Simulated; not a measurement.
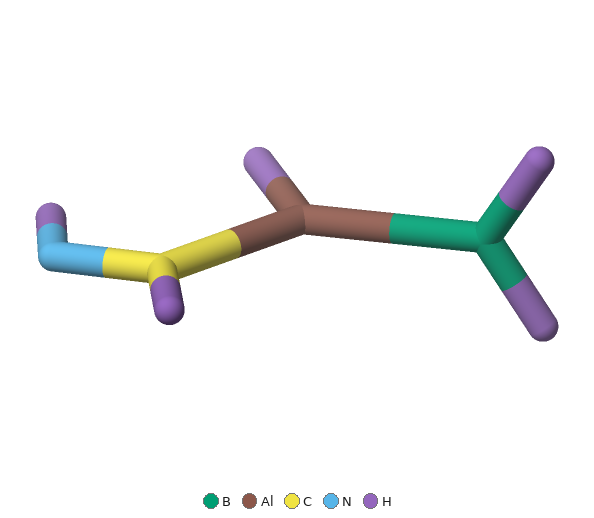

The computed structure is the end point of a PBE0-D4/def2-TZVP optimisation. No frequency run is at hand to confirm it as a minimum. Level of theory: RKS PBE0-D4/def2-TZVPP.

Predict the main results.

The species is CH₅AlBN (`[H]/N=[CH]\[AlH][BH2]`).
- HOMO energy (Kohn–Sham orbital): −6.64 eV
- LUMO energy (Kohn–Sham orbital): −2.61 eV
- HOMO–LUMO gap: 4.03 eV
- dispersion correction: −11.4 kJ/mol

Cost: the PBE0-D4/def2-TZVPP run behind this (9 atoms in its input) took 1.2 s of wall time on 2 threads of AMD EPYC 9R45. The host was shared, and the program was a development build.
